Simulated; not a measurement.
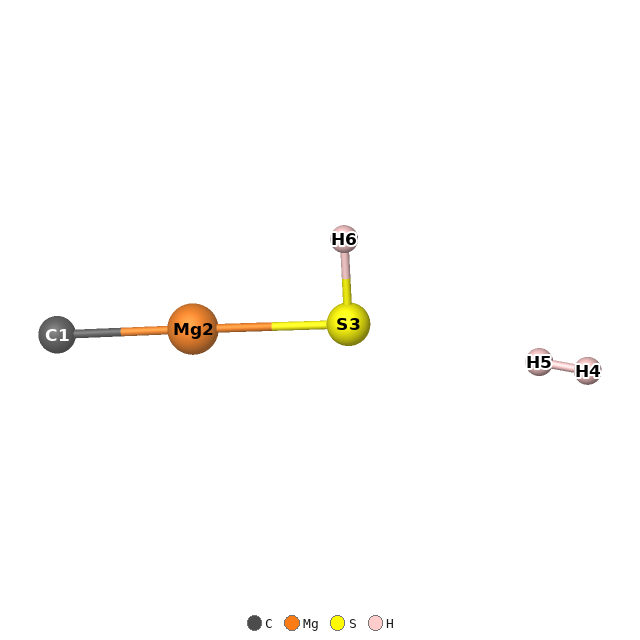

Numbered structure. The species has charge −1 and is a spin singlet. Computed geometry: PBE0-D4/def2-TZVPD optimisation. No frequency run is at hand to confirm it as a minimum.

What are the angles C1–Mg2–S3, Mg2–S3–H6?

| angle | degrees |
| --- | --- |
| C1–Mg2–S3 | 179.4 |
| Mg2–S3–H6 | 93.3 |

Timing: the PBE0-D4/def2-TZVPD run behind this (6 atoms in its input) took 38 s on 2 threads of Arm Neoverse V2. The host was shared, so the time is rough. The program was a development build.
